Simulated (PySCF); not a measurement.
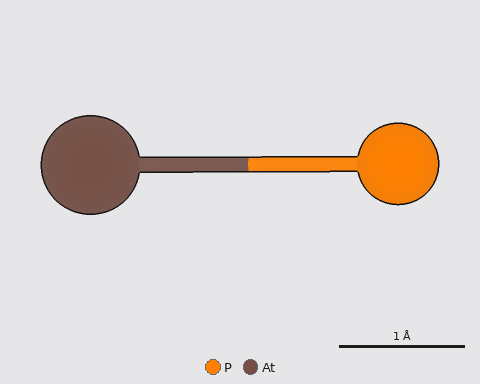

A diatomic species, drawn at its PBE0/x2c-TZVPPall (UKS) bond length. State: neutral, triplet. Singly occupied orbitals: π↑↑. Program: PySCF 2.14.0; spin-free X2C-1e, Gaussian nucleus.

Give the equilibrium distance, the harmonic wavenumber and the dissociation energy to ground-configuration atoms with CCSD(T)/x2c-TZVPPall (UHF); HF/x2c-TZVPPall (UHF); PBE0/x2c-TZVPPall (UKS); TPSSh/x2c-TZVPPall (UKS); r2SCAN/x2c-TZVPPall (UKS); r2SCAN0/x2c-TZVPPall (UKS); revPBE/x2c-TZVPPall (UKS); wB97X/x2c-TZVPPall (UKS).

The species is PAt.

```csv
level,r_e (Å),ω_e (cm⁻¹),D_e (eV)
CCSD(T)/x2c-TZVPPall (UHF),2.490,336,1.98
HF/x2c-TZVPPall (UHF),2.510,336,0.81
PBE0/x2c-TZVPPall (UKS),2.462,352,2.38
TPSSh/x2c-TZVPPall (UKS),2.473,344,2.44
r2SCAN/x2c-TZVPPall (UKS),2.467,348,2.43
r2SCAN0/x2c-TZVPPall (UKS),2.457,355,2.26
revPBE/x2c-TZVPPall (UKS),2.488,336,2.43
wB97X/x2c-TZVPPall (UKS),2.454,359,2.29
```
